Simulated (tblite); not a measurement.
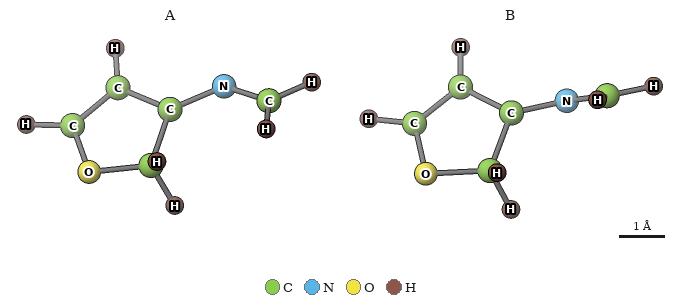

Two geometries of C5H6NO (multiplicity 2), drawn at one scale. One is the start of a relaxation, the other its converged end. A ball-and-stick model, seen at a tilt.

Computed with GFN2-xTB geometry optimisation, gas phase (tblite). 

Which of the two is the end point?

Structure A is the relaxed one. The largest move after the best rigid fit is that of an H atom, 0.70 Å. Largest moves by element: H 0.70 Å, N 0.41 Å, C 0.16 Å, O 0.09 Å. Among the contacts that change: C–O 1.457 → 1.419 Å, C–N 1.353 → 1.320 Å, C–C 1.442 → 1.411 Å, C–O 1.375 → 1.351 Å. Among the angles between lasting bonds that change: C–N–C 113.9° → 125.1°, N–C–C 119.0° → 126.2°, C–O–C 103.5° → 107.7°. The energy falls by 0.626 eV in 60 geometry steps.

The GFN2-xTB geometry optimisation behind this (13 atoms in its input) took 0.27 s (wall time) on one thread of Arm Neoverse V1, with a peak memory of 0.23 GiB. The host was shared with other jobs, which can slow a run.
